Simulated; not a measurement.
## Phonon-limited resistivity of HfZnAg in the AlB2 type

Question: is the lattice of HfZnAg in the AlB2 type stable, and if so, what are its coupling constant and resistivity?

Method: DFT PBEsol, scalar-relativistic, plane waves, PAW; PAW set soft_1.

The structure was built from a prototype and need not be the compound's stable phase.

## 1. Set-up

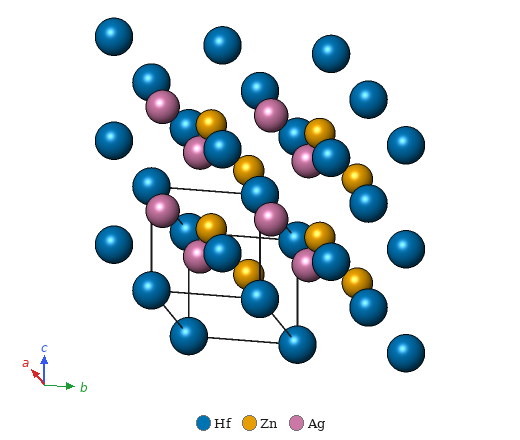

Start, viewed from a free direction; hafnium blue, zinc orange, silver pink. 2×2×2 cells are drawn. Some periodic images of atoms are drawn too.

Structure file:

```cif
data_structure
_symmetry_space_group_name_H-M 'P 1'
_symmetry_Int_Tables_number 1
_cell_length_a 3.9177
_cell_length_b 3.9177
_cell_length_c 4.1136
_cell_angle_alpha 90.000
_cell_angle_beta 90.000
_cell_angle_gamma 120.000
_cell_volume 54.68
loop_
_atom_site_label
_atom_site_type_symbol
_atom_site_fract_x
_atom_site_fract_y
_atom_site_fract_z
_atom_site_occupancy
Hf1 Hf 0.00000 0.00000 0.00000 1
Zn2 Zn 0.33333 0.66667 0.50000 1
Ag3 Ag 0.66667 0.33333 0.50000 1
```

## 2. Rough relaxation

The start is far from rest, so a relaxation with loose thresholds does the first part.

File input.yaml:

```yaml
crystal:
  lattice:
    - [3.91768, 0.0, 0.0]
    - [-1.95884, 3.39281, 0.0]
    - [0.0, 0.0, 4.11357]
  atoms:
    - { symbol: Hf, position: [0.0, 0.0, 0.0] }
    - { symbol: Zn, position: [0.33333333, 0.66666667, 0.5] }
    - { symbol: Ag, position: [0.66666667, 0.33333333, 0.5] }
kpoints:
  mp_grid: { grid: [6, 6, 6] }
hamiltonian:
  xc: pbesol
  pseudopotentials: { kind: paw, paw: { folder: soft_1 }, xc_functional: pbe }
scf:
  occupations: { method: gaussian, width: 0.1 }
output:
  forces: true
  stress: true
  eigenvalues: true
relax:
  adjacent_minimum: "off"
  f_tol: 0.05
  max_steps: 80
  cell: { stress_tol: 0.5 }
```

Command:

```bash
> dft run input.yaml --threads 4 --pin off --max-ram 12288MiB --backend cpu --events-out ev --progress --plain --runs-dir out
```

Numbers of over 12 decimals in the logs are rounded to 6 here.

The program printed:

```text
The last accepted step is kept in <dir> (removed where the run ends without a failure and the disk answers)
Engine: dft, aarch64-unknown-linux-gnu
Pseudopotentials: kind: paw
Pseudopotential: Hf, paw, valence charge 26, recommended cutoff 420 eV (normal), soft_1/Hf.paw
Pseudopotential: Zn, paw, valence charge 12, recommended cutoff 420 eV (normal), soft_1/Zn.paw
Pseudopotential: Ag, paw, valence charge 19, recommended cutoff 420 eV (normal), soft_1/Ag.paw
Functional definition: PBEsol
  exchange = pbesol_x
  correlation = pbesol_c
Crystal: 3 atoms, lattice volume = 54.677 Å³
Basis set: ecut = 420 eV, 1105 PW (Γ), exchange–correlation on 54×54×60 points (8 copies of the dense FFT grid, shifted against one another)
Bands: 35, of which v1, the nominal top of the filled ones, is band 29 counted from 1 (28 counted from 0)
Symmetry: 12 space group operations
Space group: P-6m2 (ITA 187), of the structure as read, at distance tolerance 3.8e-5 Å
k-points: 28 of 216 (time reversal used)
Non-local potential: Hf, projectors of the file, l = 0: 3, l = 1: 2, l = 2: 2, l = 3: 3
Non-local potential: Zn, projectors of the file, l = 0: 2, l = 1: 2, l = 2: 3, l = 3: 1
Non-local potential: Ag, projectors of the file, l = 0: 3, l = 1: 2, l = 2: 2, l = 3: 1
PAW form: soft (Blöchl's): semilocal exchange-correlation on the pseudo side does not see the compensation charge
PAW frozen core: Hf, regenerated for the run's functional, and the local potential with it (the file was generated under x = pbe(κ = 0.804, μ = 0.219515), c = pbe(β = 0.066725))
PAW frozen core: Zn, regenerated for the run's functional, and the local potential with it (the file was generated under x = pbe(κ = 0.804, μ = 0.219515), c = pbe(β = 0.066725))
PAW frozen core: Ag, regenerated for the run's functional, and the local potential with it (the file was generated under x = pbe(κ = 0.804, μ = 0.219515), c = pbe(β = 0.066725))
PAW one-centre angular grid: Hf, 590 points (default); XC on 64 Gauss nodes
PAW one-centre angular grid: Zn, 590 points (default); XC on 64 Gauss nodes
PAW one-centre angular grid: Ag, 590 points (default); XC on 64 Gauss nodes
Initial density: superposition of atomic densities (chi_scale 0.1, normalization cell, long waves kept (reshape's long-wave potential 0.00 eV rms))
Initial wavefunctions: pseudopotential atomic-orbital guess
Functional: x = pbesol(κ = 0.804, μ = 0.123457), c = pbesol(β = 0.046)
SCF iter   1: F=—  HF=-26405.814992 eV  |F-HF|=—  |Δ(HF+E_count)|=         —  Δρ=2.11e-1  dr2=3.66e1  ethr=3.10e-3  ⟨swp⟩=5.2  Hψ=3784  notcnv=0
preconditioner: auto → Kerker (q_TF=auto, 2.747 Å⁻¹)  [metal: Δε(μ)=0.017 eV  Ē_g=14.227 eV  σ=0.100 eV  W_gap=0.10  n_scr=20 (ndim 8)  ℏωp=34.4 eV  f_vac=0.000  D(μ)=6.93/eV (n_scr^D=84)]
SCF iter   2: F=—  HF=-26402.610296 eV  |F-HF|=—  |Δ(HF+E_count)|=    3.20e0  Δρ=1.04e-1  dr2=1.07e1  ethr=3.10e-3  ⟨swp⟩=2.0  Hψ=2083  notcnv=0  defer=45
SCF iter   3: F=—  HF=-26401.200219 eV  |F-HF|=—  |Δ(HF+E_count)|=    1.41e0  Δρ=4.15e-2  dr2=1.88e0  ethr=3.10e-3  ⟨swp⟩=2.1  Hψ=1628  notcnv=0  defer=45
SCF iter   4: F=—  HF=-26400.879715 eV  |F-HF|=—  |Δ(HF+E_count)|=   3.21e-1  Δρ=2.11e-2  dr2=5.88e-1  ethr=3.10e-3  ⟨swp⟩=2.1  Hψ=1709  notcnv=0  defer=45
SCF iter   5: F=—  HF=-26400.738313 eV  |F-HF|=—  |Δ(HF+E_count)|=   1.41e-1  Δρ=6.43e-3  dr2=1.95e-2  ethr=1.03e-3  ⟨swp⟩=2.2  Hψ=1381  notcnv=0  defer=44
SCF iter   6: F=—  HF=-26400.733220 eV  |F-HF|=—  |Δ(HF+E_count)|=   5.09e-3  Δρ=2.36e-3  dr2=1.65e-3  ethr=3.42e-5  ⟨swp⟩=2.0  Hψ=1540  notcnv=0  defer=44
SCF iter   7: F=—  HF=-26400.732947 eV  |F-HF|=—  |Δ(HF+E_count)|=   2.73e-4  Δρ=9.65e-4  dr2=5.39e-4  ethr=2.90e-6  ⟨swp⟩=2.2  Hψ=1715  notcnv=0  defer=44
SCF iter   8: F=—  HF=-26400.732545 eV  |F-HF|=—  |Δ(HF+E_count)|=   4.02e-4  Δρ=3.87e-4  dr2=8.17e-5  ethr=9.45e-7  ⟨swp⟩=2.1  Hψ=1705  notcnv=0  defer=44
SCF iter   9: F=—  HF=-26400.732539 eV  |F-HF|=—  |Δ(HF+E_count)|=   5.76e-6  Δρ=1.27e-4  dr2=1.33e-5  ethr=1.43e-7  ⟨swp⟩=2.0  Hψ=1262  notcnv=0  defer=44
SCF iter  10: F=—  HF=-26400.732537 eV  |F-HF|=—  |Δ(HF+E_count)|=   1.90e-6  Δρ=3.68e-5  dr2=1.04e-6  ethr=2.33e-8  ⟨swp⟩=2.0  Hψ=1586  notcnv=0  defer=44
SCF iter  11: F=—  HF=-26400.732537 eV  |F-HF|=—  |Δ(HF+E_count)|=   2.59e-7  Δρ=1.38e-5  dr2=1.02e-7  ethr=1.82e-9  ⟨swp⟩=2.2  Hψ=1340  notcnv=0  defer=44
SCF iter  12: F=-26400.732537 eV  HF=-26400.732537 eV  |F-HF|=5.64e-9  |Δ(HF+E_count)|=   1.64e-8  Δρ=3.64e-6  dr2=8.41e-9  ethr=1.75e-10  ⟨swp⟩=10.8  Hψ=4365  notcnv=0
SCF 1 converged in 12 iterations: F = -26400.732537 eV  dr2 = 8.41e-9
  greatest PAW one-centre occupation: 1.002 electrons in one spin orbital (limit 2), on the Ag atom at site 2 (counted from 0), in its partial waves of l = 0
relax step   1: F+E_penalty+E_count = -26400.73253681 eV  Δ(F+E_penalty+E_count) = +0.000e0 eV  max|allowed force component| = 1.049e-16 eV/Å  Δτ_max = 0.0000 Å  P = +8.028 GPa  Ω = 54.677 Å³  (12 SCF iters, dr2 threshold 1.00e-7 eV, accepted)
Crystal: 3 atoms, lattice volume = 55.475 Å³
Basis set: ecut = 420 eV, 1117 PW (Γ), exchange–correlation on 54×54×60 points (8 copies of the dense FFT grid, shifted against one another)
Initial density: handed on by an earlier stage of this run
Initial wavefunctions: those handed on with the density
iter 1 solved again at ethr=6.48e-5 eV; its pass at ethr=3.10e-3 eV (dr2=3.69e-2 eV) is discarded
SCF iter   1: F=—  HF=-26401.216597 eV  |F-HF|=—  |Δ(HF+E_count)|=         —  Δρ=6.80e-3  dr2=3.88e-2  ethr=6.48e-5  ⟨swp⟩=2.0  Hψ=6139  notcnv=0
preconditioner: auto → Kerker (q_TF=auto, 2.741 Å⁻¹)  [metal: Δε(μ)=0.013 eV  Ē_g=14.442 eV  σ=0.100 eV  W_gap=0.07  n_scr=20 (ndim 8)  ℏωp=34.2 eV  f_vac=0.000  D(μ)=4.29/eV (n_scr^D=58)]
SCF iter   2: F=—  HF=-26401.209388 eV  |F-HF|=—  |Δ(HF+E_count)|=   7.21e-3  Δρ=4.12e-3  dr2=1.59e-2  ethr=6.48e-5  ⟨swp⟩=1.0  Hψ=982  notcnv=0
SCF iter   3: F=—  HF=-26401.205592 eV  |F-HF|=—  |Δ(HF+E_count)|=   3.80e-3  Δρ=1.01e-3  dr2=4.64e-4  ethr=2.80e-5  ⟨swp⟩=2.0  Hψ=1593  notcnv=0
SCF iter   4: F=—  HF=-26401.205530 eV  |F-HF|=—  |Δ(HF+E_count)|=   6.22e-5  Δρ=6.25e-4  dr2=1.55e-4  ethr=8.15e-7  ⟨swp⟩=3.0  Hψ=1948  notcnv=0
SCF iter   5: F=—  HF=-26401.205384 eV  |F-HF|=—  |Δ(HF+E_count)|=   1.46e-4  Δρ=2.61e-4  dr2=3.53e-5  ethr=2.73e-7  ⟨swp⟩=3.0  Hψ=2045  notcnv=0
SCF iter   6: F=—  HF=-26401.205379 eV  |F-HF|=—  |Δ(HF+E_count)|=   5.77e-6  Δρ=1.48e-4  dr2=7.92e-6  ethr=6.19e-8  ⟨swp⟩=2.0  Hψ=1719  notcnv=0
SCF iter   7: F=—  HF=-26401.205378 eV  |F-HF|=—  |Δ(HF+E_count)|=   7.01e-7  Δρ=6.86e-5  dr2=1.77e-6  ethr=1.39e-8  ⟨swp⟩=2.0  Hψ=1727  notcnv=0
[...]
SCF iter   9: F=-26401.526570 eV  HF=-26401.526570 eV  |F-HF|=9.20e-8  |Δ(HF+E_count)|=   6.49e-8  Δρ=1.56e-5  dr2=1.06e-7  ethr=5.26e-10  ⟨swp⟩=5.5  Hψ=4351  notcnv=0
SCF 3 converged in 9 iterations: F = -26401.526570 eV  dr2 = 1.06e-7
relax step   3: F+E_penalty+E_count = -26401.52656989 eV  Δ(F+E_penalty+E_count) = -3.212e-1 eV  max|allowed force component| = 4.009e-17 eV/Å  Δτ_max = 0.0000 Å  P = +1.091 GPa  Ω = 54.762 Å³  energy of the carried Pulay correction = -1.553e-4 eV  (9 SCF iters, dr2 threshold 3.00e-7 eV, accepted)
[... from here on, the SCF cycles and remarks between the steps are left out ...]
relax step   4: F+E_penalty+E_count = -26401.82906261 eV  Δ(F+E_penalty+E_count) = -3.025e-1 eV  max|allowed force component| = 1.018e-16 eV/Å  Δτ_max = 0.0000 Å  P = +0.624 GPa  Ω = 53.756 Å³  energy of the carried Pulay correction = +2.492e-4 eV  (10 SCF iters, dr2 threshold 3.00e-7 eV, accepted)
relax step   5: F+E_penalty+E_count = -26402.09231810 eV  Δ(F+E_penalty+E_count) = -2.633e-1 eV  max|allowed force component| = 2.544e-16 eV/Å  Δτ_max = 0.0000 Å  P = +1.335 GPa  Ω = 52.417 Å³  energy of the carried Pulay correction = +8.216e-4 eV  (9 SCF iters, dr2 threshold 3.00e-7 eV, accepted)
relax step   6: F+E_penalty+E_count = -26402.26023033 eV  Δ(F+E_penalty+E_count) = -1.679e-1 eV  max|allowed force component| = 2.313e-17 eV/Å  Δτ_max = 0.0000 Å  P = +2.061 GPa  Ω = 51.289 Å³  energy of the carried Pulay correction = +1.306e-3 eV  (9 SCF iters, dr2 threshold 3.00e-7 eV, accepted)
relax step   7: F+E_penalty+E_count = -26402.35938468 eV  Δ(F+E_penalty+E_count) = -9.915e-2 eV  max|allowed force component| = 5.474e-17 eV/Å  Δτ_max = 0.0000 Å  P = +1.759 GPa  Ω = 50.421 Å³  energy of the carried Pulay correction = +1.672e-3 eV  (9 SCF iters, dr2 threshold 3.00e-7 eV, accepted)
relax step   8: F+E_penalty+E_count = -26402.27929186 eV  Δ(F+E_penalty+E_count) = +8.009e-2 eV  max|allowed force component| = 2.930e-17 eV/Å  Δτ_max = 0.0000 Å  P = +2.838 GPa  Ω = 49.669 Å³  energy of the carried Pulay correction = +1.991e-3 eV  (9 SCF iters, dr2 threshold 3.00e-7 eV, rejected (line search))
relax step   9: F+E_penalty+E_count = -26402.35681188 eV  Δ(F+E_penalty+E_count) = +2.573e-3 eV  max|allowed force component| = 9.483e-17 eV/Å  Δτ_max = 0.0000 Å  P = -3.430 GPa  Ω = 52.246 Å³  energy of the carried Pulay correction = +7.779e-4 eV  (12 SCF iters, rejected (line search))
relax step  10: F+E_penalty+E_count = -26402.37180116 eV  Δ(F+E_penalty+E_count) = -1.242e-2 eV  max|allowed force component| = 5.435e-17 eV/Å  Δτ_max = 0.0000 Å  P = +0.019 GPa  Ω = 50.891 Å³  energy of the carried Pulay correction = +1.431e-3 eV  (10 SCF iters, accepted)
relax step  11: F+E_penalty+E_count = -26402.37313263 eV  Δ(F+E_penalty+E_count) = -1.331e-3 eV  max|allowed force component| = 5.397e-17 eV/Å  Δτ_max = 0.0000 Å  P = +0.010 GPa  Ω = 50.826 Å³  energy of the carried Pulay correction = +1.456e-3 eV  (6 SCF iters, dr2 threshold 3.00e-7 eV, accepted)
relax step  12: F+E_penalty+E_count = -26402.39657500 eV  Δ(F+E_penalty+E_count) = -2.344e-2 eV  max|allowed force component| = 5.397e-17 eV/Å  Δτ_max = 0.0000 Å  P = +0.862 GPa  Ω = 50.826 Å³  stress off target by 1.23e0 GPa  SCF on the basis re-selected at this cell (its energy is not comparable with the rows above)  (8 SCF iters)
relax step  13: F+E_penalty+E_count = -26402.39795951 eV  Δ(F+E_penalty+E_count) = -1.385e-3 eV  max|allowed force component| = 2.776e-17 eV/Å  Δτ_max = 0.0000 Å  P = +0.163 GPa  Ω = 51.098 Å³  energy of the carried Pulay correction = -1.396e-4 eV  (6 SCF iters, dr2 threshold 3.00e-7 eV, accepted)
iter 1 solved again at ethr=2.09e-7 eV; its pass at ethr=3.10e-3 eV (dr2=1.19e-4 eV) is discarded
SCF iter   1: F=—  HF=-26402.398120 eV  |F-HF|=—  |Δ(HF+E_count)|=         —  Δρ=7.78e-5  dr2=2.43e-7  ethr=2.09e-7  ⟨swp⟩=3.1  Hψ=6483  notcnv=0
preconditioner: auto → Kerker (q_TF=auto, 2.778 Å⁻¹)  [metal: Δε(μ)=0.047 eV  Ē_g=14.652 eV  σ=0.100 eV  W_gap=0.25  n_scr=26 (ndim 8)  ℏωp=35.6 eV  f_vac=0.000  D(μ)=1.13/eV (n_scr^D=6)]
SCF iter   2: F=—  HF=-26402.398113 eV  |F-HF|=—  |Δ(HF+E_count)|=   7.00e-6  Δρ=4.51e-5  dr2=1.59e-7  ethr=4.27e-10  ⟨swp⟩=2.6  Hψ=1877  notcnv=0
SCF iter   3: F=—  HF=-26402.398113 eV  |F-HF|=—  |Δ(HF+E_count)|=   4.84e-8  Δρ=1.57e-5  dr2=2.58e-8  ethr=2.78e-10  ⟨swp⟩=2.2  Hψ=1414  notcnv=0
SCF iter   4: F=—  HF=-26402.398113 eV  |F-HF|=—  |Δ(HF+E_count)|=   7.07e-9  Δρ=2.79e-6  dr2=3.05e-9  ethr=4.53e-11  ⟨swp⟩=2.0  Hψ=1523  notcnv=0
SCF iter   5: F=-26402.398113 eV  HF=-26402.398113 eV  |F-HF|=1.73e-9  |Δ(HF+E_count)|=  7.64e-10  Δρ=2.52e-6  dr2=1.97e-9  ethr=5.26e-12  ⟨swp⟩=5.1  Hψ=3812  notcnv=0
SCF 14 converged in 5 iterations: F = -26402.398113 eV  dr2 = 1.97e-9
relax step  14: F+E_penalty+E_count = -26402.39811341 eV  Δ(F+E_penalty+E_count) = -1.539e-4 eV  max|allowed force component| = 5.705e-17 eV/Å  Δτ_max = 0.0000 Å  P = +0.161 GPa  Ω = 51.098 Å³  stress off target by 1.99e-1 GPa  SCF on the basis re-selected at this cell (its energy is not comparable with the rows above)  (5 SCF iters)
basis re-selected at this cell: Δ(F+E_penalty+E_count) = -1.539e-4 eV, ΔP = -0.002 GPa vs the last step (what re-selecting the basis moved, of the pressure what is left beyond the Pulay correction that the steps carried, after the strain that the cell walked since its last selection, with what the two solves' SCF thresholds leave and, on support functions, any second-order correction that the steps lacked; it is no m [...]
SCF converged after 5 iterations
Free energy (F): -26402.398113 eV
Harris-Foulkes:  -26402.398113 eV  (|F-HF|=1.73e-9)
Internal energy: -26402.392468 eV  (E = F + TS)
E sigma→0 (E₀):  -26402.395291 eV
Entropy (-TS):   -0.005645 eV (-1.882 meV/atom)
Fermi energy:    17.146151 eV
--- Per-component energies (eV) ---
  E_band       = -171.742238
  E_kinetic    = 1025.009242
  E_local      = -10142.690950  (includes V_loc(G=0)·N_el)
  E_nonlocal   = 913.860934
  E_hartree    = 4756.139063
  E_xc         = -502.615704
  E_vxc        = -509.825924  (∫ρ·V_xc dr)
  E_paw        = -13317.416523  (= ΣΔE_a)
  E_vpaw       = -970.375625  (= ΣTr[D̂ρ^β])
  E_aug_tail   = 0.000167  (compensation charges beyond the density's cutoff)
  E_ewald      = -9137.049848
  E_core_change = 2.371152  (= ΣΔE_core)
  E_smearing   = -0.005645  (= −TS)
  E_closure    = 0.000000  (closes the sum)
  Σ components = -26402.398113   (vs F -26402.398113, Δ=0.00e0)
--- Forces (eV/Å), atoms counted from 1 ---
  atom   1  Hf    -0.00000000    -0.00000000     0.00000000
  atom   2  Zn     0.00000000    -0.00000000     0.00000000
  atom   3  Ag     0.00000000     0.00000000     0.00000000
  max |Σ_I F_I| component: 5.09e-17 eV/Å
--- Stress (GPa, compression-positive) ---
        0.142409       0.000000       0.000000
        0.000000       0.142409       0.000000
        0.000000       0.000000       0.199222
  P = ⅓ Tr σ = 0.1613 GPa (1.613 kbar)
--- Band table (eV; the first three rows and the last of 28) ---
  k-point 0: bands = [... 25 lower, 12.5930, 15.5165, 15.5165, 15.7618, 19.7060, 21.5693, 21.5693, 21.7403, ... 2 higher]
  k-point 1: bands = [... 25 lower, 12.1996, 16.2837, 16.2837, 16.8557, 19.4623, 19.4623, 19.9847, 23.0260, ... 2 higher]
  k-point 2: bands = [... 25 lower, 12.4235, 17.3353, 17.8149, 17.8149, 18.0811, 18.0811, 20.8203, 22.1659, ... 2 higher]
  k-point 27: bands = [... 25 lower, 13.7116, 15.3935, 16.0701, 16.8391, 17.8031, 19.6526, 21.0714, 21.5483, ... 2 higher]
--- Relaxed structure (12 steps of the walk, 10 accepted, 2 SCFs on fresh bases) ---
  F+E_penalty+E_count = -26402.39811341 eV   max|allowed force component| = 5.705e-17 eV/Å   (the final SCF, on the basis selected at the relaxed cell)
  cell:  # Å, volume = 51.0976 Å³
    - [4.539178, 0, 0.0]
    - [-2.269589, 3.931043, 0.0]
    - [0.0, 0.0, 2.863618]
  atoms:
    - { symbol: Hf, position: [0, 0, 0.0] }
    - { symbol: Zn, position: [0.333333, 0.666667, 0.5] }
    - { symbol: Ag, position: [0.666667, 0.333333, 0.5] }
```

Wall time 34 s (4 threads of Arm Neoverse V1, shared host); peak memory 0.46 GiB; 2.1 min of CPU time.

Relaxation path:

```tsv
step	energy less that of the first step (eV)	largest force component (eV/Å)	pressure (GPa)	volume (Å³)
1	0.0000	0.0000	8.03	54.68
2	-0.4728	0.0000	2.32	55.48
3	-0.7940	0.0000	1.09	54.76
4	-1.0965	0.0000	0.62	53.76
5	-1.3598	0.0000	1.34	52.42
6	-1.5277	0.0000	2.06	51.29
7	-1.6268	0.0000	1.76	50.42
8	-1.5468	0.0000	2.84	49.67
9	-1.6243	0.0000	-3.43	52.25
10	-1.6393	0.0000	0.02	50.89
11	-1.6406	0.0000	0.01	50.83
12*	-1.6640	0.0000	0.86	50.83
13	-1.6654	0.0000	0.16	51.10
14*	-1.6656	0.0000	0.16	51.10
```

Relaxation steps marked * repeat the geometry before them on a plane-wave basis chosen anew for their cell, so energy and pressure can jump there. Relaxation steps 8, 9 were tried and not accepted.

Forces are held to the 12 operations that the run works with; a distortion that breaks them can't arise in this run.

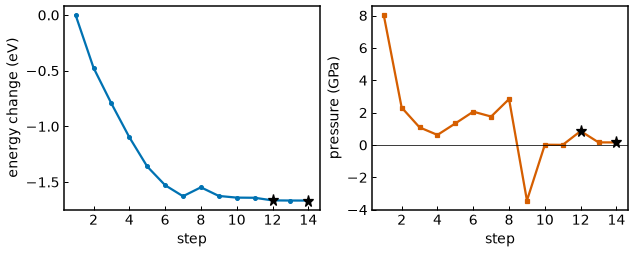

Energy and pressure along the relaxation. Stars mark steps on a basis chosen anew.

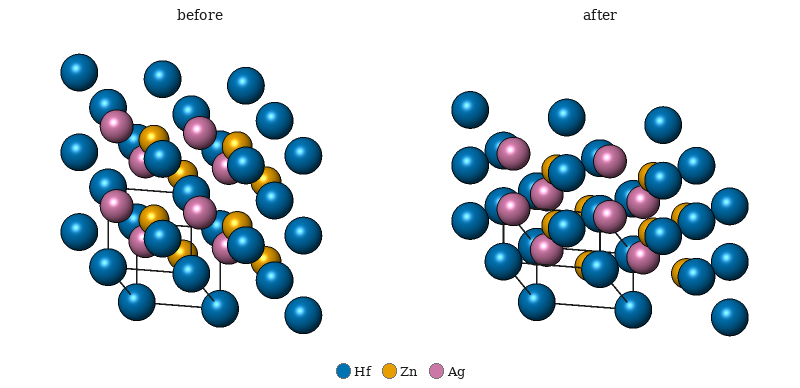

Before and after, at one scale.

```tsv
cell as run	before	after	change
a (Å)	3.918	4.539	+15.9 %
b (Å)	3.918	4.539	+15.9 %
c (Å)	4.114	2.864	-30.4 %
volume (Å³/atom)	18.23	17.03	-6.5 %
```

Final coordinates:

```xyz
3
Lattice="4.5392 0.0000 0.0000 -2.2696 3.9310 0.0000 0.0000 0.0000 2.8636" Properties=species:S:1:pos:R:3 pbc="T T T"
Hf    0.0000    0.0000    0.0000
Zn    0.0000    2.6207    1.4318
Ag    2.2696    1.3103    1.4318
```

This step gave:

| Quantity | Value |
| --- | --- |
| pressure | 0.1613 GPa |
| volume per atom | 17.03 Å³/atom |
| metallic on mesh | yes |
| gap on the k-mesh | 0 eV |

The largest force is now zero by symmetry and the largest stress component 0.20 GPa.

## 3. Relaxing cell and atoms

Lattice constant and positions set the bands and the force constants, so the cell is relaxed first.

input.yaml, the sections that differ from step 2:

```yaml
crystal:
  lattice:
    - [4.5391778559, 0.0, 0.0]
    - [-2.2695889279, 3.9310433355, 0.0]
    - [0.0, 0.0, 2.8636182234]
  atoms:
    - { symbol: Hf, position: [0.0, 0.0, 0.0] }
    - { symbol: Zn, position: [0.3333333333, 0.6666666667, 0.5] }
    - { symbol: Ag, position: [0.6666666667, 0.3333333333, 0.5] }
kpoints:
  mp_grid: { grid: [9, 9, 10] }
relax:
  adjacent_minimum: "off"
  f_tol: 0.005
  max_steps: 80
  cell: { stress_tol: 0.05 }
# hamiltonian, scf, output: as in step 2
```

The program printed:

```text
[the first part of the log is left out]
  E_paw        = -13317.243173  (= ΣΔE_a)
  E_vpaw       = -970.090241  (= ΣTr[D̂ρ^β])
  E_aug_tail   = 0.000153  (compensation charges beyond the density's cutoff)
  E_ewald      = -9146.267501
  E_core_change = 2.371152  (= ΣΔE_core)
  E_smearing   = -0.008810  (= −TS)
  E_closure    = -0.000000  (closes the sum)
  Σ components = -26402.419402   (vs F -26402.419402, Δ=0.00e0)
[...]
--- Stress (GPa, compression-positive) ---
        0.007759      -0.000000       0.000000
       -0.000000       0.007759       0.000000
        0.000000       0.000000      -0.006193
  P = ⅓ Tr σ = 0.0031 GPa (0.031 kbar)
--- Band table (eV; the first three rows and the last of 72) ---
[...]
--- Relaxed structure (4 steps of the walk, 4 accepted, 1 SCFs on fresh bases) ---
[...]
cell:  # Å, volume = 50.9960 Å³
    - [4.506854, -2.8662056339321105e-11, 0.0]
    - [-2.253427, 3.903050, 0.0]
    - [0.0, 0.0, 2.899068]
  atoms:
    - { symbol: Hf, position: [0, 0, 0.0] }
    - { symbol: Zn, position: [0.333333, 0.666667, 0.5] }
    - { symbol: Ag, position: [0.666667, 0.333333, 0.5] }
```

It took 24 s on 4 threads; peak memory 0.51 GiB; 93 s of CPU time.

Step by step:

```tsv
step	energy less that of the first step (eV)	largest force component (eV/Å)	pressure (GPa)	volume (Å³)
1	0.0000	0.0000	-0.48	51.10
2	-0.0046	0.0000	0.24	50.88
3	-0.0045	0.0000	-0.35	51.16
4	-0.0048	0.0000	0.00	51.00
5	-0.0047	0.0000	0.00	51.00
```

The log counts 1 steps on a newly chosen plane-wave basis, not all of them marked here; energy and pressure can jump at such steps.

```tsv
conventional cell, symmetrised	before	after	change
a (Å)	4.539	4.507	-0.7 %
b (Å)	4.539	4.507	-0.7 %
c (Å)	2.864	2.899	+1.2 %
volume (Å³/atom)	17.03	17.00	-0.2 %
```

Final coordinates:

```cif
data_structure
_symmetry_space_group_name_H-M 'P 1'
_symmetry_Int_Tables_number 1
_cell_length_a 4.5069
_cell_length_b 4.5069
_cell_length_c 2.8991
_cell_angle_alpha 90.000
_cell_angle_beta 90.000
_cell_angle_gamma 120.000
_cell_volume 51.00
loop_
_atom_site_label
_atom_site_type_symbol
_atom_site_fract_x
_atom_site_fract_y
_atom_site_fract_z
_atom_site_occupancy
Hf1 Hf 0.00000 0.00000 0.00000 1
Zn2 Zn 0.33333 0.66667 0.50000 1
Ag3 Ag 0.66667 0.33333 0.50000 1
```

Numbers from this step:

```yaml
pressure: 0.003108 GPa
volume_per_atom: 17.00 Å³/atom
```

The largest force is now zero by symmetry and the largest stress component 0.0078 GPa.

[end of part 1 of 3]

[Logs are printed without paths, hosts, clocks, repeated set-up lines and the standing remarks that a program may print on its own settings, such as how far it seeks lower states.]

[Hosts, paths, dates, database ids (printed as entryN), source tags and the programs' standing remarks are cut or masked in the printed files.]
